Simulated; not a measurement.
# Molecular dynamics, with input and output: C13H28MoO3 (part 3 of 4)

C13H28MoO3 (Mo(CH)(OtBu)3); RKS revPBE-d3bjatm/def2-SVP. The geometry comes from this level: PBE-D4/def2-SVP.

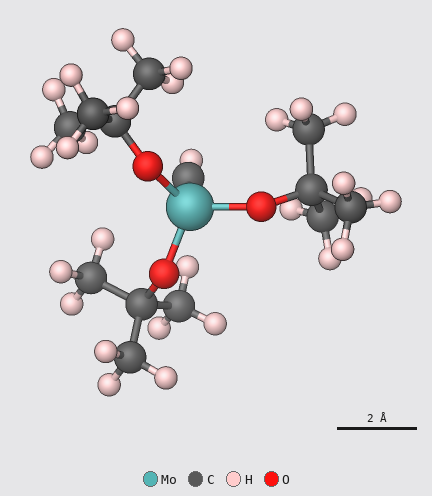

Figure 1. The geometry at step 7 of the log (ball-and-stick view, seen at a tilt).

**Trajectory as extended XYZ, continued**
```
45
Properties=species:S:1:pos:R:3:forces:R:3 step=5 time_fs=10.0 energy=-21921.47622 temperature=194.7
Mo    0.0271    0.0258   -0.3072    0.6107  -0.1707   2.6956
C    -0.1171    0.0636    1.4912    0.3329  -0.1321  -1.3382
H    -0.1262    0.1238    2.6187   -0.0756  -0.0807  -0.7859
O     1.6228    0.9684   -0.6959   -0.5601  -0.4055  -0.3543
C     2.7091    1.6529   -0.0275   -0.6700  -0.9875  -0.4902
C     3.4163    0.5845    0.8807   -0.1730   0.3360  -0.0188
C     3.5994    2.1435   -1.2063    0.4818   0.5500   1.1864
C     2.1345    2.7883    0.8173   -0.4223   0.3099  -0.7754
H     4.2243    1.0393    1.4883    0.1077   0.0457  -0.0981
H     2.6837    0.1428    1.6054    0.1220   0.2224  -0.4009
H     3.8480   -0.2406    0.2717   -0.1106   0.1606   0.0259
H     4.1054    1.2955   -1.6646    0.0120  -0.5454  -0.4797
H     4.4256    2.7740   -0.8088   -0.0622   0.0789   0.0490
H     3.0667    2.7527   -1.9609   -0.2564  -0.1899   0.1045
H     1.3591    2.4594    1.5436    0.3508  -0.1853  -0.0576
H     1.6735    3.6181    0.2031    0.3984  -0.5566   0.1991
H     3.0355    3.1390    1.2940    0.4447   0.9511   0.9814
O    -1.4896    0.9031   -0.9182   -0.6137   0.2727  -0.4146
C    -2.7060    1.4981   -0.3827    0.2495  -0.4696   0.4656
C    -2.3289    2.5562    0.6424   -0.0079   1.2917   0.0872
C    -3.4698    2.0390   -1.6025    0.8942  -0.4423   0.2223
C    -3.5200    0.4186    0.3603    0.1186   0.0757  -0.2835
H    -3.2647    2.9853    1.0799    0.2058  -0.0946  -0.0612
H    -1.7529    2.0966    1.4899   -0.0223   0.3285  -0.5422
H    -1.7910    3.4379    0.1591   -0.1281  -0.8362   0.4934
H    -2.8262    2.8056   -2.0966   -0.4422  -0.0023   0.0802
H    -4.4269    2.4349   -1.2209   -0.1930   0.1294  -0.4911
H    -3.5646    1.1722   -2.3032   -0.4073   0.4414   0.1075
H    -2.9705    0.0407    1.2273    0.4682  -0.1671   0.2459
H    -3.7129   -0.4332   -0.3110   -0.3226  -0.1289  -0.0743
H    -4.4407    0.8594    0.7787   -0.3227  -0.0699  -0.2558
O     0.0907   -1.7898   -0.8425   -0.1883   0.3931  -0.4201
C     0.0521   -3.1137   -0.2758   -0.0185   0.1203  -0.7392
C     1.2764   -3.2587    0.6061   -0.3529  -0.5102   1.2787
C    -1.2493   -3.3088    0.4723    0.0430  -0.2214   1.4271
C     0.1238   -4.1090   -1.4394    1.0079   0.8162  -0.1098
H     1.2193   -4.2089    1.1660    0.1467  -0.3918  -0.1471
H     2.2393   -3.2136    0.0876    0.2016   0.1691  -0.3438
H     1.2343   -2.5196    1.4195    0.1378   0.5282  -0.0157
H    -1.3330   -2.4813    1.2084   -0.2564   0.0269  -0.0550
H    -1.1877   -4.2518    1.0878   -0.2382   0.3446  -0.4697
H    -2.1368   -3.3308   -0.1856    0.0316   0.0288  -0.0473
H     1.0755   -3.8676   -1.9556   -0.0431  -0.2619  -0.2742
H    -0.6980   -3.9825   -2.1625   -0.2242  -0.2062   0.0771
H     0.2195   -5.1063   -1.0006   -0.2544  -0.5650  -0.1836
45
Properties=species:S:1:pos:R:3:forces:R:3 step=6 time_fs=12.0 energy=-21921.37349 temperature=186.6
Mo    0.0269    0.0273   -0.3077    0.5567  -0.2532   2.6849
C    -0.1236    0.0792    1.4898    0.3861  -0.2744  -3.2750
H    -0.1239    0.1570    2.5590   -0.1060   0.0236   1.1465
O     1.6203    0.9720   -0.6913   -0.4818  -0.3289  -0.3155
C     2.7093    1.6513   -0.0251   -0.5266  -0.6419  -0.3768
C     3.4154    0.5867    0.8845    0.4662   0.5095  -0.5726
C     3.6083    2.1505   -1.2061   -1.6849   0.3685  -0.0672
C     2.1357    2.7962    0.8310    0.7171   0.5261   0.0098
H     4.2177    1.0514    1.4973    0.0786  -0.0199  -0.1791
H     2.6991    0.1569    1.5923   -0.4367  -0.1120   0.1417
H     3.8509   -0.2462    0.2762   -0.1561   0.3350   0.1395
H     4.0881    1.3064   -1.6836    0.2931  -0.7343  -0.4086
H     4.3801    2.7795   -0.8044    0.9058   0.8616   0.3018
H     3.0117    2.7185   -2.0164    0.5542  -0.6030   1.1666
H     1.3575    2.4532    1.5623    0.4542  -0.0192  -0.3163
H     1.7075    3.6370    0.2152    0.1963  -0.5375   0.1858
H     3.0482    3.1851    1.3607   -0.6751   0.1994   0.1415
O    -1.4879    0.9042   -0.9237   -0.5663   0.2326  -0.3851
C    -2.6992    1.4935   -0.3868   -0.0315  -0.3473   0.5436
C    -2.3300    2.5542    0.6488   -1.5844   0.4840  -0.5308
C    -3.4595    2.0270   -1.6041   -0.0325   1.0110   0.6345
C    -3.5215    0.4220    0.3748    0.2473  -1.6814  -2.2220
H    -3.2823    2.9575    1.0824    0.3918  -0.0399  -0.0561
H    -1.7535    2.1119    1.4361    0.7126  -0.4670   0.8731
H    -1.7913    3.3816    0.2061    0.5365   0.6458  -0.3657
H    -2.8554    2.8191   -2.1204   -0.3329  -0.1959   0.2511
H    -4.4594    2.4400   -1.2683    0.6257  -0.2573  -0.4623
H    -3.5670    1.1976   -2.2959   -0.3927  -0.4704  -0.5415
H    -2.9256    0.0542    1.2137    0.1804  -0.2340   0.3750
H    -3.7475   -0.4965   -0.3463    0.2702   1.5367   1.2712
H    -4.4551    0.8515    0.7334   -0.5676   0.1290   0.1868
O     0.0901   -1.7919   -0.8437   -0.2008   0.4909  -0.4791
C     0.0467   -3.1152   -0.2927    0.1237   0.3019   0.1229
C     1.2726   -3.2722    0.6099   -0.5712   1.0256   1.4828
C    -1.2564   -3.3259    0.4739    0.1556   1.7823   0.0841
C     0.1300   -4.1083   -1.4414    1.2466  -0.1564  -0.5905
H     1.1846   -4.2257    1.1432    0.3519  -0.4194   0.1506
H     2.2208   -3.1786    0.0770    0.3539  -0.1456  -0.3983
H     1.2736   -2.4497    1.4070   -0.1216  -0.6958  -0.7077
H    -1.3820   -2.4617    1.1738   -0.0728  -0.2609  -0.1439
H    -1.1516   -4.2094    1.0641   -0.2553  -1.2859   0.6798
H    -2.1244   -3.3581   -0.2039   -0.1269  -0.1276  -0.0484
H     1.1211   -3.8878   -1.9633   -0.9559  -0.3332   0.0525
H    -0.7301   -3.9996   -2.1546    0.4212  -0.2330   0.3185
H     0.2282   -5.1392   -0.9954   -0.3460   0.4119  -0.5023
45
Properties=species:S:1:pos:R:3:forces:R:3 step=7 time_fs=14.0 energy=-21921.32287 temperature=197.4
Mo    0.0267    0.0288   -0.3065    0.4653  -0.3285   2.2724
C    -0.1289    0.0948    1.4793    0.3803  -0.3295  -3.0309
H    -0.1277    0.1869    2.5443   -0.1119   0.0375   1.2656
O     1.6154    0.9737   -0.6882   -0.3067  -0.1673  -0.2524
C     2.7073    1.6470   -0.0239   -0.2140  -0.1662  -0.1726
C     3.4151    0.5918    0.8866    0.3099   0.6145  -0.6403
C     3.6125    2.1584   -1.2077   -1.4097  -0.6437  -0.2738
C     2.1405    2.8075    0.8471    1.6475   0.0345   0.4168
H     4.2103    1.0674    1.4926    0.1550  -0.0116  -0.0938
H     2.6892    0.1733    1.5854   -0.4576  -0.1993   0.2794
H     3.8469   -0.2380    0.2839   -0.0606   0.1680   0.0513
H     4.0819    1.2835   -1.7119    0.0711   0.1396   0.2110
H     4.3687    2.8167   -0.7942    0.6330   0.5711  -0.0158
H     2.9796    2.6582   -2.0259    0.5964  -0.2216   1.1064
H     1.3793    2.4460    1.5718    0.1082  -0.0011  -0.1977
H     1.7487    3.6301    0.2331   -0.3057   0.0715  -0.2238
H     3.0327    3.2419    1.4248   -0.9539  -0.3286  -0.3666
O    -1.4871    0.9057   -0.9312   -0.4198   0.1435  -0.3393
C    -2.6891    1.4872   -0.3911   -0.3949  -0.1431   0.6560
C    -2.3355    2.5537    0.6541   -1.3667  -0.5017  -0.4220
C    -3.4486    2.0194   -1.6014   -0.6753   0.9732   0.0771
C    -3.5226    0.4180    0.3816    0.1461  -1.5292  -2.0126
H    -3.2873    2.9315    1.0790    0.1997   0.1568   0.1338
H    -1.7267    2.1046    1.4160    0.4838  -0.5147   0.9477
H    -1.7684    3.3503    0.2415    0.7629   1.3670  -0.7973
H    -2.8994    2.8243   -2.1391    0.0903  -0.0829   0.2188
H    -4.4664    2.4394   -1.3338    0.6570  -0.3333  -0.0438
H    -3.5845    1.2067   -2.3125   -0.1971  -0.5020  -0.4189
H    -2.8767    0.0547    1.2088   -0.4253  -0.0508   0.0970
H    -3.7650   -0.4973   -0.3353    0.4315   1.4506   1.2072
H    -4.4940    0.8499    0.6929    0.1566  -0.0809   0.2852
O     0.0908   -1.7934   -0.8468   -0.2240   0.5938  -0.4955
C     0.0412   -3.1136   -0.3095    0.3194   0.2974   0.9032
C     1.2662   -3.2826    0.6184   -0.0161   1.4687   0.7543
C    -1.2611   -3.3391    0.4772   -0.0071   1.9551  -0.8021
C     0.1383   -4.1079   -1.4451    0.8826  -0.8429  -0.5775
H     1.1630   -4.2609    1.1242    0.5062   0.0462   0.1665
H     2.2162   -3.1554    0.0508   -0.1595  -0.4610  -0.0284
H     1.3119   -2.4033    1.3739   -0.3758  -1.2382  -0.6413
H    -1.4357   -2.4571    1.1351    0.0918  -0.2473   0.0712
H    -1.1191   -4.2163    1.0598   -0.3124  -1.3762   0.8682
H    -2.1214   -3.3886   -0.2215   -0.0028  -0.2620   0.1324
H     1.1280   -3.9241   -1.9762   -0.9390  -0.1518   0.0323
H    -0.7468   -4.0218   -2.1359    0.5919  -0.1780   0.2328
H     0.2278   -5.1558   -0.9987   -0.3507   0.8042  -0.5400
45
Properties=species:S:1:pos:R:3:forces:R:3 step=8 time_fs=16.0 energy=-21921.39421 temperature=188.4
Mo    0.0266    0.0310   -0.3035    0.3850  -0.3581   1.4319
C    -0.1311    0.1101    1.4602    0.2869  -0.2190  -0.5174
H    -0.1404    0.2114    2.5740   -0.0892  -0.1120  -0.4746
O     1.6097    0.9754   -0.6849   -0.0747   0.0374  -0.2038
C     2.7052    1.6434   -0.0238    0.1502   0.2427   0.1424
C     3.4146    0.6003    0.8873   -0.4178   0.4129  -0.2316
C     3.6130    2.1606   -1.2095    0.1716  -1.0800   0.8703
C     2.1509    2.8192    0.8665    1.5775  -0.4026  -0.1711
H     4.2057    1.0832    1.4818    0.2450   0.0421   0.0613
H     2.6596    0.1857    1.5894    0.0926  -0.0017  -0.0693
H     3.8441   -0.2227    0.2903    0.0370  -0.0908  -0.0677
H     4.0761    1.2636   -1.7315    0.0192   0.6626   0.6233
H     4.3807    2.8742   -0.7928   -0.3298  -0.3952  -0.5830
H     2.9722    2.5838   -1.9931   -0.1736   0.6390   0.0245
H     1.4031    2.4423    1.5700   -0.4259  -0.1158   0.1020
H     1.7753    3.6212    0.2358   -0.5874   0.3806  -0.3757
H     2.9803    3.2871    1.4739   -0.3238  -0.3968  -0.3235
O    -1.4879    0.9078   -0.9398   -0.1756   0.0005  -0.2631
C    -2.6778    1.4791   -0.3942   -0.7961   0.1191   0.7117
C    -2.3432    2.5526    0.6595    1.0844  -0.5220  -0.2074
C    -3.4392    2.0145   -1.5965   -0.6036  -0.0884  -1.1555
C    -3.5251    0.4075    0.3810    0.3139   0.1968  -0.6826
H    -3.2840    2.9104    1.0817   -0.2011   0.3753   0.3817
H    -1.6801    2.0698    1.4286   -0.5842   0.2014  -0.1023
H    -1.7217    3.3698    0.2551   -0.1913   0.2800  -0.2668
H    -2.9405    2.8298   -2.1489    0.5081   0.0439   0.1218
H    -4.4431    2.4212   -1.3974   -0.2356  -0.0107   0.5673
H    -3.6136    1.2007   -2.3461    0.1916   0.1093   0.2840
H    -2.8468    0.0487    1.1992   -0.8065   0.1019   0.0261
H    -3.7580   -0.4470   -0.2789    0.1012  -0.1810  -0.1365
H    -4.5280    0.8497    0.6593    0.8519  -0.2792   0.3547
O     0.0921   -1.7923   -0.8505   -0.2456   0.5969  -0.4484
C     0.0374   -3.1106   -0.3234    0.4725   0.1125   1.4559
C     1.2596   -3.2899    0.6296    0.5987   1.0633  -0.7222
C    -1.2647   -3.3447    0.4804    0.0198  -0.1244  -0.7295
C     0.1494   -4.1093   -1.4499   -0.3018  -0.8550  -0.1364
H     1.1649   -4.2927    1.1034    0.5108   0.3780   0.2086
H     2.2131   -3.1521    0.0171   -0.6897  -0.6373   0.4173
H     1.3354   -2.4017    1.3247   -0.4622  -0.8542   0.0869
H    -1.4814   -2.4597    1.0939    0.1348   0.0578   0.5048
H    -1.1023   -4.2763    1.0843   -0.5745   0.4521  -0.1613
H    -2.1262   -3.4259   -0.2347    0.2514  -0.2834   0.3575
H     1.0939   -3.9691   -1.9869    0.1749   0.1969  -0.4667
H    -0.7409   -4.0473   -2.1184    0.3440  -0.0482  -0.0432
H     0.2116   -5.1439   -1.0171   -0.2326   0.3529  -0.1947
45
Properties=species:S:1:pos:R:3:forces:R:3 step=9 time_fs=18.0 energy=-21920.93010 temperature=135.8
Mo    0.0267    0.0337   -0.2998    0.3703  -0.3534   0.3791
C    -0.1310    0.1255    1.4397    0.1286  -0.1711   1.2755
H    -0.1548    0.2309    2.5834   -0.0429  -0.1845  -1.3171
O     1.6052    0.9787   -0.6819    0.1153   0.2009  -0.1666
C     2.7052    1.6424   -0.0258    0.4024   0.5474   0.5145
C     3.4115    0.6104    0.8876   -0.5115   0.1685  -0.0763
C     3.6128    2.1576   -1.2083    0.7920  -0.8236   1.6737
C     2.1669    2.8279    0.8855   -0.0841  -0.5421  -1.3186
H     4.2088    1.0983    1.4762    0.1216  -0.0222   0.0374
H     2.6345    0.2067    1.5884    0.4052   0.0371  -0.2028
H     3.8427   -0.2136    0.2875   -0.0181  -0.0757   0.0386
H     4.0690    1.2717   -1.7289    0.2563   0.3884   0.5312
H     4.3803    2.9165   -0.8171   -0.7098  -0.8386  -0.6833
H     2.9589    2.5346   -1.9643   -0.7801   1.1309  -0.7880
H     1.3994    2.4360    1.5706   -0.3280  -0.0278  -0.0827
H     1.7732    3.6278    0.2241   -0.3425  -0.1181   0.1173
H     2.9171    3.3140    1.5104    0.7513  -0.0383   0.1807
O    -1.4888    0.9101   -0.9509    0.0684  -0.1507  -0.1273
C    -2.6677    1.4708   -0.3951   -1.1747   0.3368   0.6670
C    -2.3478    2.5496    0.6637    2.2220  -0.0744  -0.0711
C    -3.4304    2.0092   -1.5944   -0.3548  -0.3500  -1.7585
C    -3.5295    0.3979    0.3776    1.0366   2.2400   0.6177
H    -3.2942    2.8955    1.1005    0.0225   0.3210   0.2661
H    -1.6529    2.0451    1.4400   -1.1090   0.6110  -0.6283
H    -1.6903    3.4007    0.2565   -0.9893  -0.6776   0.1966
H    -2.9606    2.8401   -2.1530    0.6552  -0.0538   0.1604
H    -4.4260    2.4022   -1.4397   -0.9144   0.2545   0.9514
H    -3.6315    1.2042   -2.3630    0.4525   0.2150   0.4914
H    -2.8506    0.0391    1.1839   -0.7119   0.1047   0.3161
H    -3.7447   -0.4111   -0.2303   -0.4354  -2.3105  -1.8814
H    -4.5302    0.8368    0.6383    0.7111  -0.1362   0.5042
O     0.0939   -1.7895   -0.8549   -0.2653   0.4761  -0.3127
C     0.0361   -3.1093   -0.3322    0.4995  -0.1020   1.7187
C     1.2558   -3.2944    0.6373    0.5285  -0.0338  -2.2078
C    -1.2693   -3.3504    0.4829    0.0349  -1.0136  -0.5480
C     0.1598   -4.1118   -1.4554   -1.1925  -0.3330   0.2367
H     1.1994   -4.3067    1.0844    0.3106   0.3318   0.3612
H     2.1855   -3.1750   -0.0072   -0.4939  -0.5184   0.4308
H     1.3413   -2.4295    1.2775   -0.3366   0.3457   1.2064
H    -1.5115   -2.4527    1.0730    0.1830  -0.0645   0.5214
H    -1.1150   -4.3216    1.1053   -0.5648   1.4449  -0.6583
H    -2.1287   -3.4711   -0.2344    0.3023  -0.1732   0.3801
H     1.0641   -4.0094   -2.0092    1.1927   0.4455  -0.8929
H    -0.7218   -4.0716   -2.1107   -0.1134   0.1103  -0.3617
H     0.1898   -5.1219   -1.0409   -0.0895  -0.5238   0.3091
```

Run time: the run behind this (45 atoms in its input) took 89 s on one NVIDIA H100 GPU, with 2 threads of AMD EPYC 7R13. Command: `dft run in.yaml --threads 2 --pin off --events-out ev --progress --plain --max-ram 32768MiB --backend cuda --devices 0, --max-vram 18GiB`. The host and GPU were shared, so the time is rough. The program was a development build.
